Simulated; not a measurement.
**KCl (model cell, started as NiAs type): phonon inputs changed**

Which inputs matter for the phonons of KCl (model cell, started as NiAs type), and which break the run?

Method: DFT LDA, scalar-relativistic, plane waves, PAW; PAW set soft_1.

The structure was built from a prototype and need not be the compound's stable phase.

### 1. Set-up

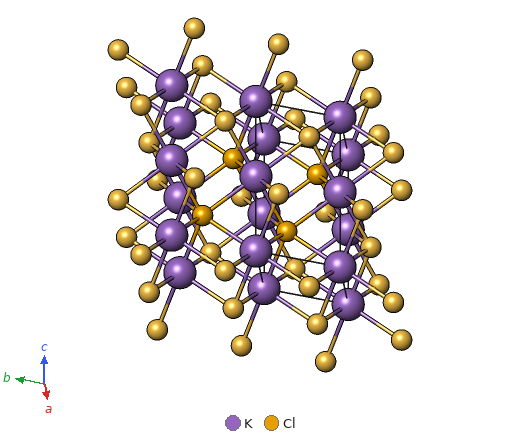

The cell as given, from a free direction (potassium purple, chlorine orange). 1×2×1 cells are drawn. Some periodic images of atoms are drawn too.

As a file:

```cif
data_structure
_symmetry_space_group_name_H-M 'P6_3/mmc'
_symmetry_Int_Tables_number 194
_cell_length_a 4.1887
_cell_length_b 4.1887
_cell_length_c 7.3909
_cell_angle_alpha 90.000
_cell_angle_beta 90.000
_cell_angle_gamma 120.000
_cell_volume 112.30
loop_
_atom_site_label
_atom_site_type_symbol
_atom_site_symmetry_multiplicity
_atom_site_Wyckoff_symbol
_atom_site_fract_x
_atom_site_fract_y
_atom_site_fract_z
_atom_site_occupancy
K1 K 2 a 0.00000 0.00000 0.00000 1
Cl1 Cl 2 c 0.33333 0.66667 0.25000 1
```

### 2. Modes at Γ

The cell comes from relaxations at this level that are not shown. The zone centre comes first: it holds the modes that light can see, as far as symmetry allows. The response to a homogeneous field gives the Born charges and the dielectric tensor, and its change with displacement the Raman tensors.

input.yaml reads:

```yaml
crystal:
  lattice:
    - [4.1886849741, 0.0, 0.0]
    - [-2.094342487, 3.6275075961, 0.0]
    - [0.0, 0.0, 7.3909153336]
  atoms:
    - { symbol: K, position: [0.0, 0.0, 0.0] }
    - { symbol: K, position: [0.0, 0.0, 0.5] }
    - { symbol: Cl, position: [0.3333333333, 0.6666666667, 0.25] }
    - { symbol: Cl, position: [0.6666666667, 0.3333333333, 0.75] }
kpoints:
  mp_grid: { grid: [6, 6, 4] }
hamiltonian:
  xc: lda
  pseudopotentials: { kind: paw, paw: { folder: soft_1 }, xc_functional: pbe }
scf:
  occupations: { method: fixed }
output:
  eigenvalues: true
phonons:
  method: dfpt
  dielectric: true
  rigid_motions: translations
  raman: true
```

Launch:

```bash
$ dft run input.yaml --threads 4 --pin off --max-ram 10240MiB --backend cpu --events-out ev --progress --plain --runs-dir out
```

Numbers of over 12 decimals in the logs are rounded to 6 here.

The log of the run:

```text
Engine: dft, aarch64-unknown-linux-gnu
Pseudopotentials: kind: paw
Pseudopotential: K, paw, valence charge 9, recommended cutoff 420 eV (normal), soft_1/K.paw
Pseudopotential: Cl, paw, valence charge 7, recommended cutoff 420 eV (normal), soft_1/Cl.paw
Functional definition: SPW92
  exchange = slater_x
  correlation = pw_c
Crystal: 4 atoms, lattice volume = 112.301 Å³
Basis set: ecut = 420 eV, 2167 PW (Γ), exchange–correlation on 60×60×100 points (8 copies of the dense FFT grid, shifted against one another)
Bands: 20, of which v1, the nominal top of the filled ones, is band 16 counted from 1 (15 counted from 0)
Symmetry: 24 space group operations
k-points: 47 of 144 (irreducible under 2 space group operations, time reversal used)
Non-local potential: K, projectors of the file, l = 0: 3, l = 1: 2, l = 2: 2
Non-local potential: Cl, projectors of the file, l = 0: 2, l = 1: 2, l = 2: 1
PAW form: soft (Blöchl's): semilocal exchange-correlation on the pseudo side does not see the compensation charge
PAW frozen core: K, regenerated for the run's functional, and the local potential with it (the file was generated under x = pbe(κ = 0.804, μ = 0.219515), c = pbe(β = 0.066725))
PAW frozen core: Cl, regenerated for the run's functional, and the local potential with it (the file was generated under x = pbe(κ = 0.804, μ = 0.219515), c = pbe(β = 0.066725))
PAW one-centre angular grid: K, 110 points (default); XC on 64 Gauss nodes
PAW one-centre angular grid: Cl, 110 points (default); XC on 64 Gauss nodes
Initial density: superposition of atomic densities (chi_scale 0.1, normalization cell, long waves kept (reshape's long-wave potential 0.00 eV rms))
Initial wavefunctions: pseudopotential atomic-orbital guess
Functional: x = slater, c = lda
SCF iter   1: F=—  HF=-5090.275353 eV  |F-HF|=—  |Δ(HF+E_count)|=         —  Δρ=4.89e-2  dr2=4.35e0  ethr=3.10e-3  ⟨swp⟩=4.5  Hψ=4294  notcnv=0  defer=60
preconditioner: auto → Resta (q_TF=auto, 2.213 Å⁻¹)  ε∞=2.7  [insulator: Δε(μ)=3.856 eV  Ē_g=14.105 eV  n_scr=22 (ndim 8)  ℏωp=18.5 eV  f_vac=0.000  ε∞_Penn≈2.7]
SCF iter   2: F=—  HF=-5088.669242 eV  |F-HF|=—  |Δ(HF+E_count)|=    1.61e0  Δρ=1.31e-2  dr2=4.30e-1  ethr=3.10e-3  ⟨swp⟩=3.3  Hψ=2429  notcnv=0  defer=81
SCF iter   3: F=—  HF=-5088.488966 eV  |F-HF|=—  |Δ(HF+E_count)|=   1.80e-1  Δρ=5.54e-3  dr2=5.47e-2  ethr=1.34e-3  ⟨swp⟩=2.9  Hψ=1796  notcnv=0  defer=93
SCF iter   4: F=—  HF=-5088.472132 eV  |F-HF|=—  |Δ(HF+E_count)|=   1.68e-2  Δρ=1.03e-3  dr2=2.05e-3  ethr=1.71e-4  ⟨swp⟩=4.0  Hψ=1814  notcnv=0  defer=94
SCF iter   5: F=—  HF=-5088.472256 eV  |F-HF|=—  |Δ(HF+E_count)|=   1.24e-4  Δρ=2.72e-4  dr2=1.02e-4  ethr=6.39e-6  ⟨swp⟩=2.8  Hψ=1653  notcnv=0  defer=93
SCF iter   6: F=—  HF=-5088.472328 eV  |F-HF|=—  |Δ(HF+E_count)|=   7.16e-5  Δρ=3.45e-5  dr2=1.35e-6  ethr=3.19e-7  ⟨swp⟩=2.5  Hψ=1466  notcnv=0  defer=93
SCF iter   7: F=—  HF=-5088.472330 eV  |F-HF|=—  |Δ(HF+E_count)|=   2.32e-6  Δρ=5.26e-6  dr2=3.00e-8  ethr=4.22e-9  ⟨swp⟩=2.8  Hψ=1758  notcnv=0  defer=91
SCF iter   8: F=—  HF=-5088.472330 eV  |F-HF|=—  |Δ(HF+E_count)|=   2.73e-8  Δρ=6.39e-7  dr2=4.40e-10  ethr=9.37e-11  ⟨swp⟩=2.3  Hψ=1598  notcnv=0  defer=91
SCF iter   9: F=-5088.472330 eV  HF=-5088.472330 eV  |F-HF|=5.46e-12  |Δ(HF+E_count)|=  3.26e-10  Δρ=7.84e-8  dr2=8.47e-12  ethr=1.00e-12  ⟨swp⟩=11.9  Hψ=6861  notcnv=0
SCF 1 converged in 9 iterations: F = -5088.472330 eV  dr2 = 8.47e-12
  greatest PAW one-centre occupation: 0.985 electrons in one spin orbital (limit 2), on the K atom at site 1 (counted from 0), in its partial waves of l = 0
DFPT response loops at Γ: preconditioner auto → Resta (q_TF=auto, 2.213 Å⁻¹)  ε∞=3.5 (no band partly filled); β = 1.00, the filter's whole step (`scf.mixing.beta` (0.50) is not read by the response loops at its default; to damp them type it under 1.00, their step now; it binds the ground state too); Broyden in place of MSR1
── the response to a field inside a basis, on 6×6×4 k-points: an SCF that follows is theirs, and a resumed run solves both again ──
Bands: 17, of which v1, the nominal top of the filled ones, is band 16 counted from 1 (15 counted from 0)
k-points: 24 of 144 (irreducible under 8 space group operations)
Initial density: handed on by an earlier stage of this run
Initial wavefunctions: pseudopotential atomic-orbital guess (no wavefunctions were taken with the density)
Eigensolver: Dense (24 Hₖ)
SCF iter   1: F=—  HF=-5088.468559 eV  |F-HF|=—  |Δ(HF+E_count)|=         —  Δρ=8.86e-5  dr2=1.38e-6  ethr=1.00e-1
preconditioner: auto → Resta (q_TF=auto, 2.213 Å⁻¹)  ε∞=3.0  [insulator: Δε(μ)=5.340 eV  Ē_g=13.264 eV  n_scr=22 (ndim 8)  ℏωp=18.5 eV  f_vac=0.057  ε∞_Penn≈3.0]
SCF iter   2: F=—  HF=-5088.468559 eV  |F-HF|=—  |Δ(HF+E_count)|=   4.32e-7  Δρ=4.54e-5  dr2=3.60e-7  ethr=4.31e-9
SCF iter   3: F=—  HF=-5088.468560 eV  |F-HF|=—  |Δ(HF+E_count)|=   1.94e-7  Δρ=2.53e-6  dr2=2.81e-9  ethr=1.13e-9
SCF iter   4: F=—  HF=-5088.468560 eV  |F-HF|=—  |Δ(HF+E_count)|=  1.50e-10  Δρ=4.11e-7  dr2=1.69e-10  ethr=8.79e-12
SCF iter   5: F=-5088.468560 eV  HF=-5088.468560 eV  |F-HF|=2.73e-12  |Δ(HF+E_count)|=  1.64e-11  Δρ=8.01e-8  dr2=7.74e-12  ethr=1.00e-12
SCF 1 converged in 5 iterations: F = -5088.468560 eV  dr2 = 7.74e-12
DFPT response loops at Γ: preconditioner auto → Resta (q_TF=auto, 2.213 Å⁻¹)  ε∞=3.4 (no band partly filled); β = 1.00, the filter's whole step (`scf.mixing.beta` (0.50) is not read by the response loops at its default; to damp them type it under 1.00, their step now; it binds the ground state too); Broyden in place of MSR1
DFPT response loops at Γ: mixed as the last ones told, above
DFPT response loops at Γ: preconditioner auto → Resta (q_TF=auto, 2.213 Å⁻¹)  ε∞=3.5 (no band partly filled); β = 1.00, the filter's whole step (`scf.mixing.beta` (0.50) is not read by the response loops at its default; to damp them type it under 1.00, their step now; it binds the ground state too); Broyden in place of MSR1
SCF converged after 9 iterations
Free energy (F): -5088.472330 eV
Harris-Foulkes:  -5088.472330 eV  (|F-HF|=5.46e-12)
Internal energy: -5088.472330 eV  (E = F + TS)
E sigma→0 (E₀):  -5088.472330 eV
Fermi energy:    1.408099 eV
--- Per-component energies (eV) ---
  E_band       = -244.706034
  E_kinetic    = 816.826249
  E_local      = -1586.346510  (includes V_loc(G=0)·N_el)
  E_nonlocal   = 96.845179
  E_hartree    = 530.396941
  E_xc         = -480.619923
  E_vxc        = -562.284765  (∫ρ·V_xc dr)
  E_paw        = -2736.344966  (= ΣΔE_a)
  E_vpaw       = -70.540321  (= ΣTr[D̂ρ^β])
  E_aug_tail   = 0.000220  (compensation charges beyond the density's cutoff)
  E_ewald      = -1730.125503
  E_core_change = 0.895984  (= ΣΔE_core)
  E_smearing   = -0.000000  (= −TS)
  E_closure    = 0.000000  (closes the sum)
  Σ components = -5088.472330   (vs F -5088.472330, Δ=0.00e0)
--- Band table (eV; the first three rows and the last of 47) ---
  k-point 0: bands = [... 12 lower, 1.0425, 1.2366, 1.4081, 1.4081, 6.4383, 8.3713, 8.8554, 9.8116]
  k-point 1: bands = [... 12 lower, 1.0928, 1.0928, 1.3510, 1.3510, 6.8417, 8.5940, 8.5981, 9.7816]
  k-point 2: bands = [... 12 lower, 1.2185, 1.2185, 1.2185, 1.2185, 7.7690, 7.7690, 9.1409, 9.1409]
  k-point 46: bands = [... 12 lower, 0.7803, 0.8697, 0.9354, 1.0173, 8.4363, 8.9949, 9.2578, 9.7340]
--- Phonons (Γ-DFPT): 4 representative perturbations + reference, on 47 of 144 k-points (Σ response iterations 12) ---
  k mesh reduced under 2 symmetry operations, with k and −k counted as one. Each operation leaves every solved perturbation unchanged. A smaller set is not considered because the run solves the response to a homogeneous field
  ASR residual: 4.135e-5 → 0.000e0 eV/Å²; symmetrization residual: 2.811e-6 eV/Å²
  ASR residual per site (eV/Å²): 2.11e-5 2.11e-5 4.14e-5 4.14e-5
  Γ frequencies (cm⁻¹): 0.00 0.00 0.00 101.57 101.57 119.45 119.45 155.42 155.42 163.37 167.07 179.94
  ε∞ (high-frequency dielectric tensor):
        2.496936    -0.000000     0.000000
       -0.000000     2.496936     0.000000
        0.000000     0.000000     2.535444
  ε⁰ (static dielectric tensor: ions relaxed, cell fixed):
        4.828501    -0.000000     0.000000
       -0.000000     4.828501    -0.000000
        0.000000    -0.000000     4.783707
  ε⁰ − ε∞ (ionic part):
        2.331564    -0.000000     0.000000
       -0.000000     2.331564    -0.000000
        0.000000    -0.000000     2.248263
  softest optical mode at Γ: 101.57 cm⁻¹; the repairs (sum rule, projections) moved no ω² at Γ by more than (0.76 cm⁻¹)²
  Born effective charges Z* (e; rows j = field, columns β = displacement):
    site 0:
         1.09311   -0.00000    0.00000
        -0.00000    1.09311   -0.00000
        -0.00000    0.00000    1.15389
    site 1:
         1.09311   -0.00000   -0.00000
        -0.00000    1.09311    0.00000
         0.00000   -0.00000    1.15389
    site 2:
        -1.09311    0.00000    0.00000
         0.00000   -1.09311   -0.00000
        -0.00000    0.00000   -1.15389
    site 3:
        -1.09311    0.00000    0.00000
         0.00000   -1.09311   -0.00000
        -0.00000   -0.00000   -1.15389
  Z* charge neutrality: 1.484e-5 e pre-enforcement
  k-mesh period / interband length: 25.1 Å / 1.24 Å = 20.27 at k = (0.0000, 0.0000, 0.0000), direct gap 5.030 eV — 14 or more, which is no proof of convergence
  Raman tensors (in the event stream and the table raman_tensors.tsv): an entry may err by 6.3e-4 Å², one of the second-order susceptibility by 1.7e-19 pm/V (basis, points and sum rule); their sum over the sites missed zero by 2.220e-16 Å² ahead of its enforcement
  optical modes at Γ without the LO–TO term, one row a degenerate level:
      ω (cm⁻¹)  modes    IR ((D/Å)²/amu)  static Raman (Å⁴/amu)  depolarisation
        101.57      2             0.0000                 0.0000               —
        119.45      2             0.0000                 0.6163           0.750
        155.42      2             5.9308                 0.0000               —
        163.37      1             0.0000                 0.0000               —
        167.07      1             3.3043                 0.0000               —
        179.94      1             0.0000                 0.0000               —
  optical modes at Γ + LO–TO along q̂ = [1.0000, 0.0000, 0.0000]:
      ω (cm⁻¹)  modes    IR ((D/Å)²/amu)  static Raman (Å⁴/amu)  depolarisation
        101.57      2             0.0000                 0.0000               —
        119.45      2             0.0000                 0.6163           0.750
        155.42      1             2.9654                 0.0000               —
        163.37      1             0.0000                 0.0000               —
        167.07      1             3.3043                 0.0000               —
        179.94      1             0.0000                 0.0000               —
        216.13      1             2.9654                 0.0000               —
  optical modes at Γ + LO–TO along q̂ = [0.0000, 1.0000, 0.0000]:
      ω (cm⁻¹)  modes    IR ((D/Å)²/amu)  static Raman (Å⁴/amu)  depolarisation
        101.57      2             0.0000                 0.0000               —
        119.45      2             0.0000                 0.6163           0.750
        155.42      1             2.9654                 0.0000               —
        163.37      1             0.0000                 0.0000               —
        167.07      1             3.3043                 0.0000               —
        179.94      1             0.0000                 0.0000               —
        216.13      1             2.9654                 0.0000               —
  optical modes at Γ + LO–TO along q̂ = [0.0000, 0.0000, 1.0000]:
      ω (cm⁻¹)  modes    IR ((D/Å)²/amu)  static Raman (Å⁴/amu)  depolarisation
        101.57      2             0.0000                 0.0000               —
        119.45      2             0.0000                 0.6163           0.750
        155.42      2             5.9308                 0.0000               —
        163.37      1             0.0000                 0.0000               —
        179.94      1             0.0000                 0.0000               —
        229.49      1             3.3043                 0.0000               —
```

Wall time 1.9 min (4 threads of Arm Neoverse V1, shared host); peak memory 1.1 GiB; 7.3 min of CPU time.

Reading the cycles: dr2 is the Hartree energy of the density residual (eV), the measure of convergence; HF is the Harris–Foulkes estimate of the energy, which meets the free energy F at convergence.

Numbers from this step:

- gap on the k-mesh: 5.030 eV
- volume per atom: 28.08 Å³
- sum-rule residual before enforcement: 4.14e-5 eV/Å²
- miss of the charge sum rule: 1.48e-5 e
- point group: 6/mmm
- highest optical mode at the zone centre (no LO-TO term): 179.9 cm⁻¹
- lowest optical zone-centre mode: 101.6 cm⁻¹
- mean high-frequency dielectric constant: 2.510
- largest Born charge (third of the trace): 1.113 e
- mean static dielectric constant: 4.814
- top of the zone-centre spectrum with the field: 229.5 cm⁻¹

Without the LO-TO term. Patterns of degenerate modes are one choice out of their space. The modes at Γ (shares of kinetic energy by element, %):

| mode | frequency (cm⁻¹) | symmetry | K % | Cl % |
| --- | --- | --- | --- | --- |
| 1 | 0.0 | acoustic | 52 | 48 |
| 2 | 0.0 | acoustic | 52 | 48 |
| 3 | 0.0 | acoustic | 52 | 48 |
| 4 | 101.6 | E2u | 100 | 0 |
| 5 | 101.6 | E2u | 100 | 0 |
| 6 | 119.5 | E2g | 0 | 100 |
| 7 | 119.5 | E2g | 0 | 100 |
| 8 | 155.4 | E1u | 48 | 52 |
| 9 | 155.4 | E1u | 48 | 52 |
| 10 | 163.4 | B1g | 0 | 100 |
| 11 | 167.1 | A2u | 48 | 52 |
| 12 | 179.9 | B2u | 100 | 0 |

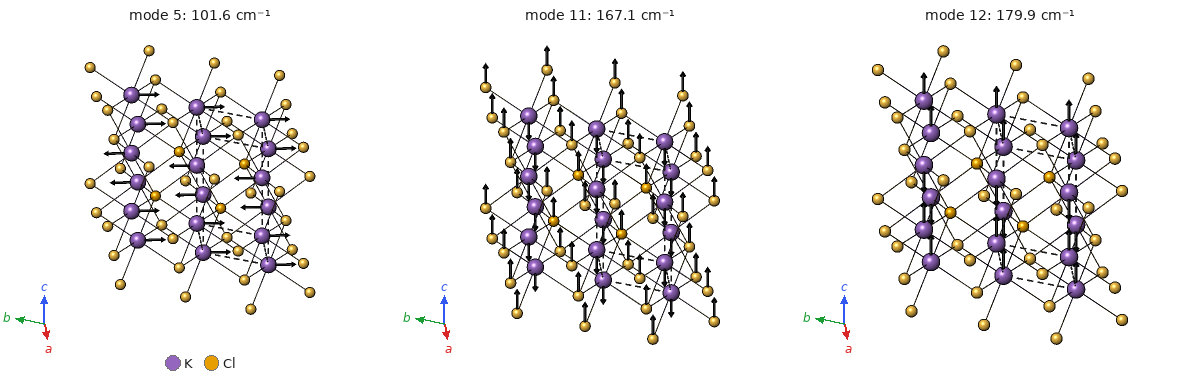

Displacement patterns of modes 5, 11 and 12 at Γ; arrows are exaggerated. 1×2×1 cells are drawn. Some periodic images of atoms are drawn too.

Before it was imposed, the acoustic sum rule was missed by 4.1e-5 eV/Å² and the charge sum rule by 1.5e-5 e. Small misses are needed for a sound result but don't prove that mesh and cutoff are converged. The lowest optical mode is real, 102 cm⁻¹.

(Part 1 of 2 ends here.)

[Logs are printed without paths, hosts, clocks, repeated set-up lines and the standing remarks that a program may print on its own settings, such as how far it seeks lower states.]

[Hosts, paths, dates, database ids (printed as entryN), source tags and the programs' standing remarks are cut or masked in the printed files.]
